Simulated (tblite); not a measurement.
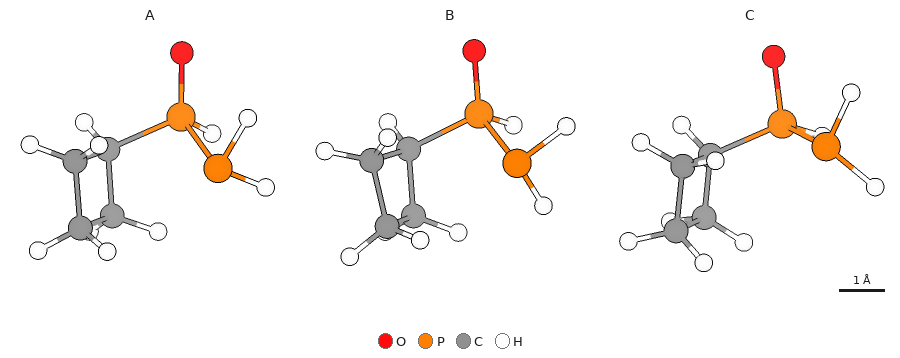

3 geometries from one relaxation of C$_{4}$H$_{10}$OP$_{2}$, in shuffled order. A ball-and-stick model, seen from a free direction.

Theory: tblite 0.8.0, GFN2-xTB geometry optimisation, gas phase. 

> Put them in the order of the run, from the start to the converged end.

C, A, B. They are steps 0, 57, 131, at +1.399 eV, +0.047 eV relative to the last. An H atom moves most after the best rigid fit: 1.03 Å. By element the largest moves are H 1.03 Å, O 0.48 Å, P 0.43 Å, C 0.33 Å. Near-neighbour distances that change, for instance: O–P 1.535 → 1.466 Å, H–P 1.458 → 1.392 Å, C–C 1.475 → 1.531 Å, C–P 1.783 → 1.831 Å. Among the angles between lasting bonds that change: P–P–H 108.2° → 89.1°, P–P–H 112.1° → 94.5°, H–P–H 106.7° → 92.8°. Over 131 geometry steps the energy falls by 1.399 eV.

Time and hardware: the GFN2-xTB geometry optimisation behind this (17 atoms in its input) needed 0.93 s on one thread of Arm Neoverse V1, with a peak memory of 0.18 GiB. The host was shared with other jobs, which can slow a run.
